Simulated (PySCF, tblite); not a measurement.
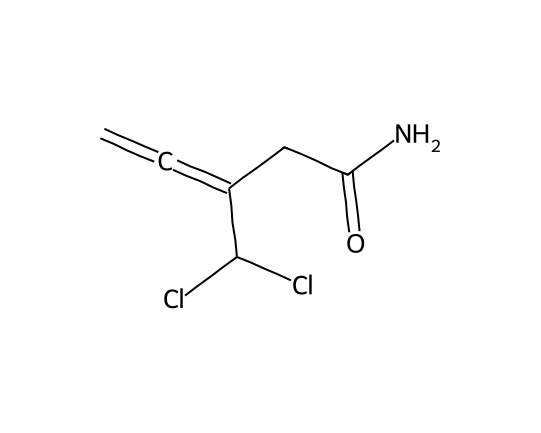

A structural formula.

Question: Transcribe the drawing into SMILES.

Answer: C=C=C(CC(N)=O)C(Cl)Cl

Question: What is the molecular formula?

Answer: C6H7Cl2NO.

Question: An optimisation with GFN2-xTB gave a structure of which point group?

Answer: C1. Other conformers may differ.

The parts below concern this one geometry. Atoms keep their numbers from picture to picture. The computed structure is the end point of a GFN2-xTB optimisation. A GFN2-xTB frequency run at this geometry shows a minimum.

## Quadrupole coupling

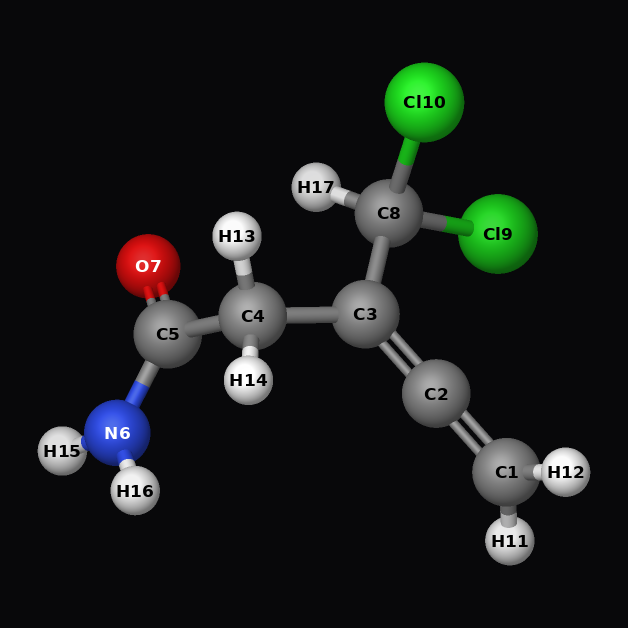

A GFN2-xTB frequency run at this geometry shows a minimum. Electric field gradients from the ground-state density, PBE0/pcSseg-1 (PySCF 2.14.0), non-relativistic apart from any core potentials.

Give the largest field-gradient component, the quadrupole coupling constant and the asymmetry for 14N at N6 (Q = 20.44 mb), 17O at O7 (Q = −25.6 mb), 35Cl at Cl9 (Q = −81.7 mb), 35Cl at Cl10 (Q = −81.7 mb), 2H at H11 (Q = 2.86 mb), 2H at H12 (Q = 2.86 mb), 2H at H13 (Q = 2.86 mb), 2H at H14 (Q = 2.86 mb).

```
atom  V_zz (a.u.)  e²qQ/h (MHz)     η
  N6       −0.943         −4.53  0.04
  O7       −1.572          9.45  0.05
 Cl9        4.163         −79.9  0.03
Cl10        4.062         −78.0  0.06
 H11        0.335         0.225  0.05
 H12        0.334         0.225  0.05
 H13        0.297         0.200  0.02
 H14        0.306         0.205  0.04
```

## Electronic properties

A GFN2-xTB frequency run at this geometry shows a minimum. Properties computed with PBE0/pcSseg-1, gas phase (PySCF 2.14.0).

Question: What is the HOMO energy (Kohn–Sham orbital)?

Answer: −7.37 eV.

Question: What is the dipole moment?

Answer: 5.68 D.

Question: What is the HOMO–LUMO gap?

Answer: 6.70 eV.

## NMR shielding

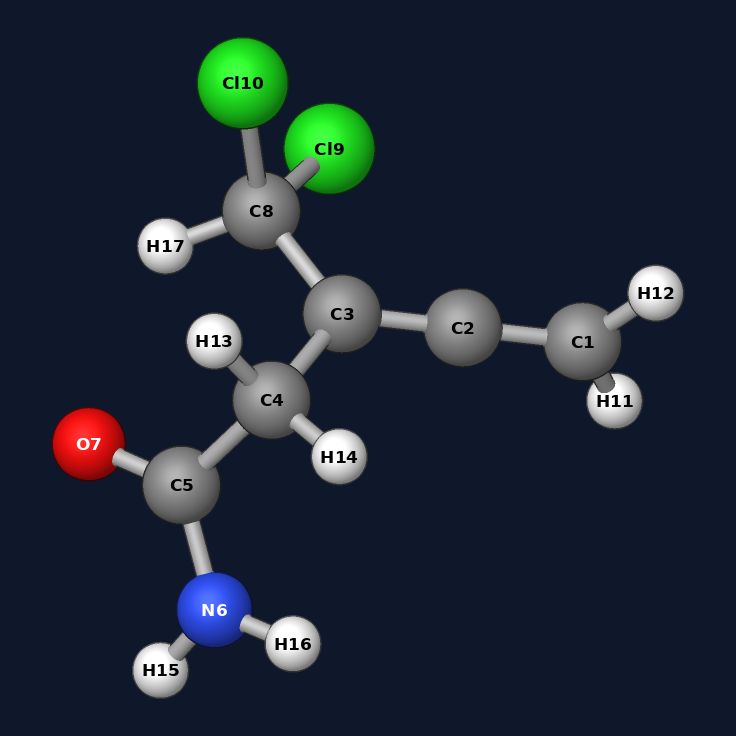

A GFN2-xTB frequency run at this geometry shows a minimum. Method: GIAO PBE0/pcSseg-1 NMR shielding, non-relativistic, gas phase (PySCF 2.14.0). Principal shieldings σ11 ≤ σ22 ≤ σ33, span Ω = σ33 − σ11, skew κ = 3(σiso − σ22)/Ω.

Give the shielding tensors of the O atoms.

```json
{"atom": "O7", "σ11": "−362.6", "σ22": "−181.3", "σ33": "322.9", "σiso": "−73.7", "Ω": "685.5", "κ": "0.47"}
```

Shieldings and span in ppm.

Wall times with 17 atoms in the input: PBE0/pcSseg-1 NMR shielding in PySCF, 95 s, on one thread of AMD EPYC. The hosts were shared, so the times are rough.
